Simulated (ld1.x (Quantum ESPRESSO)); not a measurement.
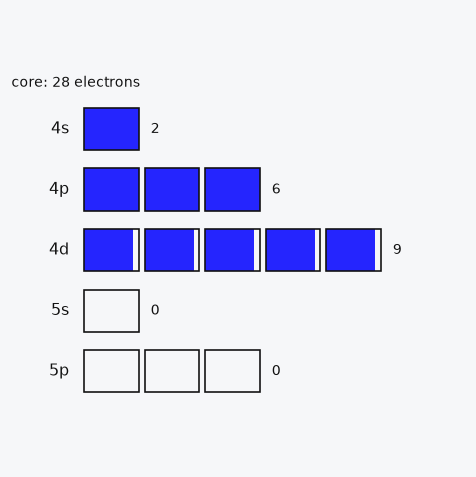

The valence shells of the reference configuration: a box for each of the 2l + 1 orbitals, shaded by the share of the shell that is filled, with the electron count at the right.

**Pseudopotential generation: Rh (part 1 of 2)**

System: rhodium (Rh, Z = 45), core [Ar] 3d10, reference valence 4s2 4p6 4d9 5s0 5p0, valence charge 17.
Method: RRKJ potential, PBEsol, fully relativistic, made with ld1.x (Quantum ESPRESSO) 7.5.

## The input
```
 &input
   title='Rh', zed=45., rel=2, dft='PBESOL', iswitch=3,
   config='[Kr] 4d9 5s0 5p0', rel_dist='average',
   nld=5, rlderiv=2.35, eminld=-8.0, emaxld=5.0, deld=0.04
 /
 &inputp
   pseudotype=2, tm=.false., rho0=0.005, lloc=-1, rcloc=1.05,
   nlcc=.false.,
   file_pseudopw='Rh.UPF', file_wfcaegen='ae.wfc', file_wfcncgen='nc.wfc', file_beta='beta', file_chi='chi'
 /
3
4S  1  0   2.00   0.00  1.20  1.20  0.0
4P  2  1   6.00   0.00  1.70  1.70  0.0
4D  3  2   9.00   0.00  2.15  2.15  0.0
 &test
   configts(1)='4s2 4p6 4d9 5s0 5p0'
 /
```

## Input of the test run
```
 &input
   title='Rh', zed=45., rel=2, dft='PBESOL', iswitch=2,
   config='[Kr] 4d9 5s0 5p0', rel_dist='average'
 /
 &test
   file_pseudo='Rh.UPF', nconf=8,
   configts(1)='4s2 4p6 4d9 5s0 5p0',
   configts(2)='4s2 4p6 4d8 5s1 5p0',
   configts(3)='4s2 4p6 4d8 5s0 5p0',
   configts(4)='4s2 4p6 4d7 5s0 5p0',
   configts(5)='4s2 4p6 4d8 5s0.5 5p0',
   configts(6)='4s2 4p6 4d8 5s0 5p1',
   configts(7)='4s1 4p6 4d8 5s1 5p0',
   configts(8)='4s2 4p6 4d7 5s1 5p0'
 /
```

Hardware: 1 CPU thread, shared host.

Launched with:
```bash
ld1.x < Rh.in > Rh.out
```

## Log
```
     Program LD1 v.7.5
     --------------------------- All-electron run ----------------------------

     Rh
     dirac relativistic calculation

     atomic number is 45.00
     dft =PBESOL   lsd =0 sic =0 latt =0  beta=0.20 tr2=1.0E-14
     Exchange-correlation= PBESOL
                           (   1   4  10   8   0   0   0)
     mesh =1233 r(mesh) =  98.82371 a.u. xmin = -7.00 dx = 0.01250
     1 Ry =  13.60569312 eV, c = 137.03599908

     n l j   nl                  e(Ry)          e(Ha)          e(eV)
     Spin orbit split results
     1 0 0.5 1S 1( 2.00)     -1691.1939      -845.5969    -23009.8646
     2 0 0.5 2S 1( 2.00)      -244.9331      -122.4666     -3332.4851
     2 1 0.5 2P 1( 2.00)      -226.7963      -113.3982     -3085.7210
     2 1 1.5 2P 1( 4.00)      -216.1763      -108.0882     -2941.2288
     3 0 0.5 3S 1( 2.00)       -43.5566       -21.7783      -592.6182
     3 1 0.5 3P 1( 2.00)       -36.4585       -18.2293      -496.0437
     3 1 1.5 3P 1( 4.00)       -34.6313       -17.3157      -471.1831
     4 0 0.5 4S 1( 2.00)        -5.8279        -2.9139       -79.2920
     4 1 0.5 4P 1( 2.00)        -3.6782        -1.8391       -50.0447
     4 1 1.5 4P 1( 4.00)        -3.3929        -1.6964       -46.1627
     3 2 1.5 3D 1( 4.00)       -22.0530       -11.0265      -300.0460
     3 2 2.5 3D 1( 6.00)       -21.6925       -10.8462      -295.1414
     4 2 1.5 4D 1( 3.60)        -0.2807        -0.1403        -3.8186
     4 2 2.5 4D 1( 5.40)        -0.2541        -0.1271        -3.4574
     5 0 0.5 5S 1( 0.00)        -0.2459        -0.1229        -3.3456
     5 1 0.5 5P 1( 0.00)        -0.0284        -0.0142        -0.3857
     5 1 1.5 5P 1( 0.00)        -0.0231        -0.0116        -0.3149
     Averaged results
     1 0     1S 1( 2.00)     -1691.1939      -845.5969    -23009.8646
     2 0     2S 1( 2.00)      -244.9331      -122.4666     -3332.4851
     2 1     2P 1( 6.00)      -219.7163      -109.8582     -2989.3929
     3 0     3S 1( 2.00)       -43.5566       -21.7783      -592.6182
     3 1     3P 1( 6.00)       -35.2404       -17.6202      -479.4699
     4 0     4S 1( 2.00)        -5.8279        -2.9139       -79.2920
     4 1     4P 1( 6.00)        -3.4880        -1.7440       -47.4567
     3 2     3D 1(10.00)       -21.8367       -10.9183      -297.1032
     4 2     4D 1( 9.00)        -0.2647        -0.1324        -3.6019
     5 0     5S 1( 0.00)        -0.2459        -0.1229        -3.3456
     5 1     5P 1( 0.00)        -0.0249        -0.0124        -0.3385

     final scf error:  4.2E-15 reached in  28 iterations

     Etot =   -9565.343534 Ry,   -4782.671767 Ha, -130143.128741 eV

     Ekin =    9971.498772 Ry,    4985.749386 Ha,  135669.152267 eV
     Encl =  -23172.423672 Ry,  -11586.211836 Ha, -315276.885400 eV
     Eh   =    3908.653879 Ry,    1954.326939 Ha,   53179.945199 eV
     Exc  =    -273.072513 Ry,    -136.536256 Ha,   -3715.340807 eV

     normalization and overlap integrals

     s(1S/1S) =  1.000000  <r> =   0.0326  <r2> =    0.0014  r(max) =   0.0211
     s(2S/2S) =  1.000000  <r> =   0.1416  <r2> =    0.0237  r(max) =   0.1201
     s(2P/2P) =  1.000000  <r> =   0.1203  <r2> =    0.0178  r(max) =   0.0936
     s(2P/2P) =  1.000000  <r> =   0.1252  <r2> =    0.0191  r(max) =   0.0971
     s(3S/3S) =  1.000000  <r> =   0.3907  <r2> =    0.1749  r(max) =   0.3520
     s(3P/3P) =  1.000000  <r> =   0.3833  <r2> =    0.1710  r(max) =   0.3390
     s(3P/3P) =  1.000000  <r> =   0.3940  <r2> =    0.1805  r(max) =   0.3476
     s(4S/4S) =  1.000000  <r> =   0.9823  <r2> =    1.0953  r(max) =   0.8766
     s(4P/4P) =  1.000000  <r> =   1.0652  <r2> =    1.3042  r(max) =   0.9332
     s(4P/4P) =  1.000000  <r> =   1.0976  <r2> =    1.3856  r(max) =   0.9568
     s(3D/3D) =  1.000000  <r> =   0.3685  <r2> =    0.1624  r(max) =   0.2882
     s(3D/3D) =  1.000000  <r> =   0.3720  <r2> =    0.1653  r(max) =   0.2918
     s(4D/4D) =  1.000000  <r> =   1.6725  <r2> =    3.5925  r(max) =   1.1541
     s(4D/4D) =  1.000000  <r> =   1.7102  <r2> =    3.7777  r(max) =   1.1686
     s(5S/5S) =  1.000000  <r> =   3.4769  <r2> =   14.1703  r(max) =   2.7342
     s(5P/5P) =  1.000000  <r> =   6.1594  <r2> =   47.7586  r(max) =   4.2348
     s(5P/5P) =  1.000000  <r> =   6.5343  <r2> =   54.0421  r(max) =   4.4519

     ------------------------ End of All-electron run ------------------------

     --------------------- Generating NC pseudopotential ---------------------

      Generating local potential from pseudized AE potential:
      Matching radius rcloc =   1.0500

      Local pseudo, rcloc= 1.044 Estimated cut-off energy=    22.99 Ry

     Fully relativistic calculation: |psi|^2

     Wfc 4S LC norm =  0.99962314 SC norm =  0.00037682 missing  0.00000004

     Wfc 4P LC norm =  0.99967797 SC norm =  0.00032197 missing  0.00000006

     Wfc 4P LC norm =  0.99969406 SC norm =  0.00030573 missing  0.00000021

     Wfc 4D LC norm =  0.99984633 SC norm =  0.00015365 missing  0.00000001

     Wfc 4D LC norm =  0.99985134 SC norm =  0.00014507 missing  0.00000359

      Wfc   4S  rcut= 1.213  Estimated cut-off energy=       34.51 Ry
      Using 4 Bessel functions for this wfc, rho(0) = 0.005
      This function has    0 nodes for 0 < r <    1.213

      Wfc   4P  rcut= 1.679  Estimated cut-off energy=       65.25 Ry
      This function has    0 nodes for 0 < r <    1.679

      Wfc   4P  rcut= 1.679  Estimated cut-off energy=       65.06 Ry
      This function has    0 nodes for 0 < r <    1.679

      Wfc   4D  rcut= 2.156  Estimated cut-off energy=       50.55 Ry
      This function has    0 nodes for 0 < r <    2.156

      Wfc   4D  rcut= 2.156  Estimated cut-off energy=       50.51 Ry
      This function has    0 nodes for 0 < r <    2.156

     ------------------- End of pseudopotential generation -------------------

     --------------------------- All-electron run ----------------------------

     Rh
     dirac relativistic calculation

     atomic number is 45.00
     dft =PBESOL   lsd =0 sic =0 latt =0  beta=0.20 tr2=1.0E-14
     Exchange-correlation= PBESOL
                           (   1   4  10   8   0   0   0)
     mesh =1233 r(mesh) =  98.82371 a.u. xmin = -7.00 dx = 0.01250
     1 Ry =  13.60569312 eV, c = 137.03599908

     n l j   nl                  e(Ry)          e(Ha)          e(eV)
     Spin orbit split results
     1 0 0.5 1S 1( 2.00)     -1691.1939      -845.5969    -23009.8646
     2 0 0.5 2S 1( 2.00)      -244.9331      -122.4666     -3332.4851
     2 1 0.5 2P 1( 2.00)      -226.7963      -113.3982     -3085.7210
     2 1 1.5 2P 1( 4.00)      -216.1763      -108.0882     -2941.2288
     3 0 0.5 3S 1( 2.00)       -43.5566       -21.7783      -592.6182
     3 1 0.5 3P 1( 2.00)       -36.4585       -18.2293      -496.0437
     3 1 1.5 3P 1( 4.00)       -34.6313       -17.3157      -471.1831
     4 0 0.5 4S 1( 2.00)        -5.8279        -2.9139       -79.2920
     4 1 0.5 4P 1( 2.00)        -3.6782        -1.8391       -50.0447
     4 1 1.5 4P 1( 4.00)        -3.3929        -1.6964       -46.1627
     3 2 1.5 3D 1( 4.00)       -22.0530       -11.0265      -300.0460
     3 2 2.5 3D 1( 6.00)       -21.6925       -10.8462      -295.1414
     4 2 1.5 4D 1( 3.60)        -0.2807        -0.1403        -3.8186
     4 2 2.5 4D 1( 5.40)        -0.2541        -0.1271        -3.4574
     5 0 0.5 5S 1( 0.00)        -0.2459        -0.1229        -3.3456
     5 1 0.5 5P 1( 0.00)        -0.0284        -0.0142        -0.3857
     5 1 1.5 5P 1( 0.00)        -0.0231        -0.0116        -0.3149
     Averaged results
     1 0     1S 1( 2.00)     -1691.1939      -845.5969    -23009.8646
     2 0     2S 1( 2.00)      -244.9331      -122.4666     -3332.4851
     2 1     2P 1( 6.00)      -219.7163      -109.8582     -2989.3929
     3 0     3S 1( 2.00)       -43.5566       -21.7783      -592.6182
     3 1     3P 1( 6.00)       -35.2404       -17.6202      -479.4699
     4 0     4S 1( 2.00)        -5.8279        -2.9139       -79.2920
     4 1     4P 1( 6.00)        -3.4880        -1.7440       -47.4567
     3 2     3D 1(10.00)       -21.8367       -10.9183      -297.1032
     4 2     4D 1( 9.00)        -0.2647        -0.1324        -3.6019
     5 0     5S 1( 0.00)        -0.2459        -0.1229        -3.3456
     5 1     5P 1( 0.00)        -0.0249        -0.0124        -0.3385

     final scf error:  4.2E-15 reached in  28 iterations

     Etot =   -9565.343534 Ry,   -4782.671767 Ha, -130143.128741 eV

     Ekin =    9971.498772 Ry,    4985.749386 Ha,  135669.152267 eV
     Encl =  -23172.423672 Ry,  -11586.211836 Ha, -315276.885400 eV
     Eh   =    3908.653879 Ry,    1954.326939 Ha,   53179.945199 eV
     Exc  =    -273.072513 Ry,    -136.536256 Ha,   -3715.340807 eV

     normalization and overlap integrals

     s(1S/1S) =  1.000000  <r> =   0.0326  <r2> =    0.0014  r(max) =   0.0211
     s(2S/2S) =  1.000000  <r> =   0.1416  <r2> =    0.0237  r(max) =   0.1201
     s(2P/2P) =  1.000000  <r> =   0.1203  <r2> =    0.0178  r(max) =   0.0936
     s(2P/2P) =  1.000000  <r> =   0.1252  <r2> =    0.0191  r(max) =   0.0971
     s(3S/3S) =  1.000000  <r> =   0.3907  <r2> =    0.1749  r(max) =   0.3520
     s(3P/3P) =  1.000000  <r> =   0.3833  <r2> =    0.1710  r(max) =   0.3390
     s(3P/3P) =  1.000000  <r> =   0.3940  <r2> =    0.1805  r(max) =   0.3476
     s(4S/4S) =  1.000000  <r> =   0.9823  <r2> =    1.0953  r(max) =   0.8766
     s(4P/4P) =  1.000000  <r> =   1.0652  <r2> =    1.3042  r(max) =   0.9332
     s(4P/4P) =  1.000000  <r> =   1.0976  <r2> =    1.3856  r(max) =   0.9568
     s(3D/3D) =  1.000000  <r> =   0.3685  <r2> =    0.1624  r(max) =   0.2882
     s(3D/3D) =  1.000000  <r> =   0.3720  <r2> =    0.1653  r(max) =   0.2918
     s(4D/4D) =  1.000000  <r> =   1.6725  <r2> =    3.5925  r(max) =   1.1541
     s(4D/4D) =  1.000000  <r> =   1.7102  <r2> =    3.7777  r(max) =   1.1686
     s(5S/5S) =  1.000000  <r> =   3.4769  <r2> =   14.1703  r(max) =   2.7342
     s(5P/5P) =  1.000000  <r> =   6.1594  <r2> =   47.7586  r(max) =   4.2348
     s(5P/5P) =  1.000000  <r> =   6.5343  <r2> =   54.0421  r(max) =   4.4519

     ------------------------ End of All-electron run ------------------------

     Computing logarithmic derivative in   2.33873
     Message from routine run_pseudo:
     Warning: convergence not achieved

       Warning: n=2, l=0 expected 1 nodes, found 2
       Setting wfc to zero for this iteration
       (This warning will only be printed once per wavefunction)

     Computing logarithmic derivative in   2.33873
     Computing the partial wave expansion
     R is outside the sphere for l=    0 j= 0.50
     R is outside the sphere for l=    1 j= 0.50
     R is outside the sphere for l=    1 j= 1.50
     R is outside the sphere for l=    2 j= 1.50
     R is outside the sphere for l=    2 j= 2.50

     ---------------------- Testing the pseudopotential ----------------------

     Rh
     dirac relativistic calculation

     atomic number is 45.00   valence charge is 17.00
     dft =PBESOL   lsd =0 sic =0 latt =0  beta=0.20 tr2=1.0E-14
     mesh =1233 r(mesh) =  98.82371 xmin = -7.00 dx = 0.01250

     n l  j  nl             e AE (Ry)       e PS (Ry)    De AE-PS (Ry)
     1 0 0.5 4S   1( 2.00)       -5.82785       -5.82786        0.00001
     2 1 0.5 4P   1( 2.00)       -3.67822       -3.67821       -0.00000
     2 1 1.5 4P   1( 4.00)       -3.39290       -3.39290       -0.00000
     3 2 1.5 4D   1( 3.60)       -0.28066       -0.28066       -0.00000
     3 2 2.5 4D   1( 5.40)       -0.25411       -0.25412        0.00000
     2 0 0.5 5S   1( 0.00)       -0.24589       -0.24589        0.00000
     3 1 0.5 5P   1( 0.00)       -0.02835       -0.03050        0.00215
     3 1 1.5 5P   1( 0.00)       -0.02314       -0.02490        0.00176

     eps = 2.6E-13  iter =201

     Etot =   -9565.343534 Ry,   -4782.671767 Ha, -130143.128741 eV
     Etotps =  -218.135360 Ry,    -109.067680 Ha,   -2967.882762 eV

     Ekin =      76.343643 Ry,      38.171821 Ha,    1038.708174 eV
     Encl =    -494.625508 Ry,    -247.312754 Ha,   -6729.722866 eV
     Ehrt =     189.985760 Ry,      94.992880 Ha,    2584.887954 eV
     Ecxc =     -22.099609 Ry,     -11.049804 Ha,    -300.680491 eV
     Epseu=      32.260353 Ry,      16.130177 Ha,     438.924467 eV

     ---------------------- End of pseudopotential test ----------------------
```

## Output of the test run (extracts)
```
     ---------------------- Testing the pseudopotential ----------------------

     Rh
     dirac relativistic calculation

     atomic number is 45.00   valence charge is 17.00
     dft =PBESOL   lsd =0 sic =0 latt =0  beta=0.20 tr2=1.0E-14
     mesh =1233 r(mesh) =  98.82371 xmin = -7.00 dx = 0.01250

     n l  j  nl             e AE (Ry)       e PS (Ry)    De AE-PS (Ry)
     1 0 0.5 4S   1( 2.00)       -5.82785       -5.82786        0.00001
     2 1 0.5 4P   1( 2.00)       -3.67822       -3.67821       -0.00000
     2 1 1.5 4P   1( 4.00)       -3.39290       -3.39290       -0.00000
     3 2 1.5 4D   1( 3.60)       -0.28066       -0.28066       -0.00000
     3 2 2.5 4D   1( 5.40)       -0.25411       -0.25412        0.00000
     2 0 0.5 5S   1( 0.00)       -0.24589       -0.24589        0.00000
     3 1 0.5 5P   1( 0.00)       -0.02835       -0.03050        0.00215
     3 1 1.5 5P   1( 0.00)       -0.02314       -0.02490        0.00176

     eps = 3.8E-11  iter =201

     Etot =   -9565.343534 Ry,   -4782.671767 Ha, -130143.128741 eV
     Etotps =  -218.135360 Ry,    -109.067680 Ha,   -2967.882762 eV

     Ekin =      76.343643 Ry,      38.171821 Ha,    1038.708174 eV
     Encl =    -494.625508 Ry,    -247.312754 Ha,   -6729.722866 eV
     Ehrt =     189.985760 Ry,      94.992880 Ha,    2584.887954 eV
     Ecxc =     -22.099608 Ry,     -11.049804 Ha,    -300.680491 eV
     Epseu=      32.260353 Ry,      16.130177 Ha,     438.924467 eV

     ---------------------- End of pseudopotential test ----------------------

     ---------------------- Testing the pseudopotential ----------------------

     Rh
     dirac relativistic calculation

     atomic number is 45.00   valence charge is 17.00
     dft =PBESOL   lsd =0 sic =0 latt =0  beta=0.20 tr2=1.0E-14
     mesh =1233 r(mesh) =  98.82371 xmin = -7.00 dx = 0.01250

     n l  j  nl             e AE (Ry)       e PS (Ry)    De AE-PS (Ry)
     1 0 0.5 4S   1( 2.00)       -6.05517       -6.62026        0.56509  !
     2 1 0.5 4P   1( 2.00)       -3.89890       -4.46611        0.56721  !
     2 1 1.5 4P   1( 4.00)       -3.61108       -4.17914        0.56806  !
     3 2 1.5 4D   1( 3.20)       -0.45508       -1.01679        0.56171  !
     3 2 2.5 4D   1( 4.80)       -0.42623       -0.98720        0.56097  !
     2 0 0.5 5S   1( 1.00)       -0.31794       -0.31794        0.00000
     3 1 0.5 5P   1( 0.00)       -0.06424       -0.06013       -0.00411
     3 1 1.5 5P   1( 0.00)       -0.05606       -0.05718        0.00112

     eps = 1.8E-11  iter =201

     Etot =   -9565.276295 Ry,   -4782.638148 Ha, -130142.213907 eV
     Etotps =  -217.837340 Ry,    -108.918670 Ha,   -2963.827993 eV
     dEtot_ae =       0.067239 Ry
     dEtot_ps =       0.298020 Ry,   Delta E=      -0.230781 Ry

     Ekin =      75.131316 Ry,      37.565658 Ha,    1022.213624 eV
     Encl =    -481.159990 Ry,    -240.579995 Ha,   -6546.515166 eV
     Ehrt =     177.247442 Ry,      88.623721 Ha,    2411.574308 eV
     Ecxc =     -21.452763 Ry,     -10.726381 Ha,    -291.879708 eV
     Epseu=      32.396655 Ry,      16.198328 Ha,     440.778950 eV

     ---------------------- End of pseudopotential test ----------------------

     ---------------------- Testing the pseudopotential ----------------------

     Rh
     dirac relativistic calculation

     atomic number is 45.00   valence charge is 17.00
     dft =PBESOL   lsd =0 sic =0 latt =0  beta=0.20 tr2=1.0E-14
     mesh =1233 r(mesh) =  98.82371 xmin = -7.00 dx = 0.01250

     n l  j  nl             e AE (Ry)       e PS (Ry)    De AE-PS (Ry)
     1 0 0.5 4S   1( 2.00)       -6.61938       -6.62026        0.00087
     2 1 0.5 4P   1( 2.00)       -4.46525       -4.46611        0.00086
     2 1 1.5 4P   1( 4.00)       -4.17820       -4.17914        0.00094
     3 2 1.5 4D   1( 3.20)       -1.01647       -1.01679        0.00032
     3 2 2.5 4D   1( 4.80)       -0.98686       -0.98720        0.00035
     2 0 0.5 5S   1( 0.00)       -0.78928       -0.78928        0.00000
     3 1 0.5 5P   1( 0.00)       -0.45876       -0.46732        0.00856  !
     3 1 1.5 5P   1( 0.00)       -0.44152       -0.44923        0.00771  !

     eps = 6.1E-12  iter =201

     Etot =   -9564.727760 Ry,   -4782.363880 Ha, -130134.750701 eV
     Etotps =  -217.519402 Ry,    -108.759701 Ha,   -2959.502231 eV
     dEtot_ae =       0.615775 Ry
     dEtot_ps =       0.615958 Ry,   Delta E=      -0.000183 Ry

     Ekin =      75.449253 Ry,      37.724627 Ha,    1026.539386 eV
     Encl =    -481.159990 Ry,    -240.579995 Ha,   -6546.515166 eV
     Ehrt =     177.247442 Ry,      88.623721 Ha,    2411.574308 eV
     Ecxc =     -21.452763 Ry,     -10.726381 Ha,    -291.879708 eV
     Epseu=      32.396655 Ry,      16.198328 Ha,     440.778950 eV

     ---------------------- End of pseudopotential test ----------------------

     ---------------------- Testing the pseudopotential ----------------------

     Rh
     dirac relativistic calculation

     atomic number is 45.00   valence charge is 17.00
     dft =PBESOL   lsd =0 sic =0 latt =0  beta=0.20 tr2=1.0E-14
     mesh =1233 r(mesh) =  98.82371 xmin = -7.00 dx = 0.01250

     n l  j  nl             e AE (Ry)       e PS (Ry)    De AE-PS (Ry)
     1 0 0.5 4S   1( 2.00)       -7.59353       -7.59388        0.00035
     2 1 0.5 4P   1( 2.00)       -5.42960       -5.43054        0.00094
     2 1 1.5 4P   1( 4.00)       -5.13880       -5.14011        0.00130
     3 2 1.5 4D   1( 2.80)       -1.91104       -1.90980       -0.00124
     3 2 2.5 4D   1( 4.20)       -1.87818       -1.87710       -0.00108
     2 0 0.5 5S   1( 0.00)       -1.43992       -1.43992        0.00000
     3 1 0.5 5P   1( 0.00)       -1.02171       -1.04007        0.01835  !
     3 1 1.5 5P   1( 0.00)       -0.99298       -1.01015        0.01717  !

     eps = 1.4E-11  iter =201

     Etot =   -9563.293832 Ry,   -4781.646916 Ha, -130115.241117 eV
     Etotps =  -216.085605 Ry,    -108.042803 Ha,   -2939.994436 eV
     dEtot_ae =       2.049703 Ry
     dEtot_ps =       2.049754 Ry,   Delta E=      -0.000052 Ry

     Ekin =      73.708772 Ry,      36.854386 Ha,    1002.858938 eV
     Encl =    -464.466390 Ry,    -232.233195 Ha,   -6319.387170 eV
     Ehrt =     162.575051 Ry,      81.287526 Ha,    2211.946259 eV
     Ecxc =     -20.572325 Ry,     -10.286162 Ha,    -279.900739 eV
     Epseu=      32.669286 Ry,      16.334643 Ha,     444.488276 eV

     ---------------------- End of pseudopotential test ----------------------
```

(Continued in part 2.) Outcome of the run: generated, with a ghost state; the Bessel test doesn't meet the 4d5/2 level; ld1.x warns of wrong node counts.

The run behind this needed 8.2 s of wall time on one thread (processor not recorded).
